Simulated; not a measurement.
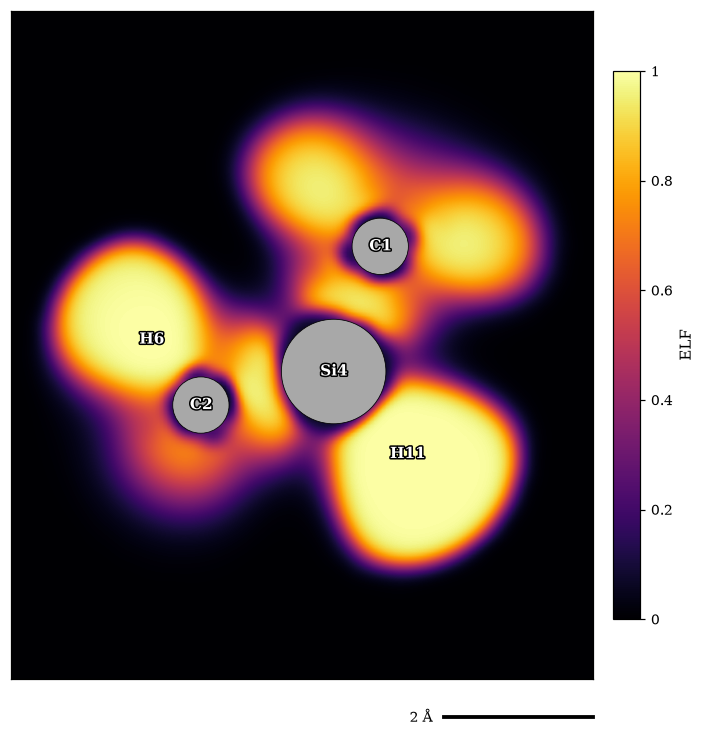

Figure 1: C2H7BeSi (SMILES [BeH][CH2][SiH+]C) (charge +1). Electron localisation function on the plane of atoms C1, Si4 and C2. Grey discs cover the atomic cores.

Geometry: B3LYP-D3(BJ)/def2-SVP.

Theory: isolated molecule in a Gaussian basis; Kohn-Sham density functional theory, functional PBE0.

Input file:

```
crystal:
  periodic: [false, false, false]
  atoms:
    - {symbol: C, position_ang: [0.526621, 1.339281, -0.078381]}
    - {symbol: C, position_ang: [-0.805397, -1.563791, 0.196677]}
    - {symbol: Be, position_ang: [0.620484, 2.236888, 1.392905]}
    - {symbol: Si, position_ang: [-0.839728, 0.204801, -0.285005]}
    - {symbol: H, position_ang: [1.505910, 0.822642, -0.100628]}
    - {symbol: H, position_ang: [0.160236, -1.874344, 0.621007]}
    - {symbol: H, position_ang: [0.669669, 2.897357, 2.527501]}
    - {symbol: H, position_ang: [-1.615573, -1.764740, 0.921837]}
    - {symbol: H, position_ang: [0.491209, 2.154606, -0.828325]}
    - {symbol: H, position_ang: [-1.029593, -2.182656, -0.692629]}
    - {symbol: H, position_ang: [-2.112249, 0.741957, -0.815979]}
basis:
  gaussian:
    orbitals: def2-TZVPD
total_charge: 1
hamiltonian:
  xc: {name: PBE0}
output: {forces: true, orbitals: {seedname: orbitals}}
```

Launched as:

```sh
dft run input.yaml --threads 2 --pin off --max-ram 4350MiB --events-out events.jsonl --progress --plain --runs-dir runs
```

Describe what can be read from this map.

Answer. The plane passes through C, Si and H nuclei. C–Si (1.79 Å): the ELF peaks at about 0.95 between the atoms; localised, covalent bonding. C–H (1.10 Å): the ELF climbs to about 1 towards the hydrogen, as it does in any bond to H; an ordinary covalent bond to hydrogen. C–Si (1.83 Å): the ELF peaks at about 0.95 between the atoms, as expected for a covalent bond. Si–H (1.48 Å): the ELF climbs to about 1 towards the hydrogen.

The run behind this (11 atoms in its input) took 5.1 s of wall time on 2 threads of Arm Neoverse V1. The host was shared, and the program was a development build.
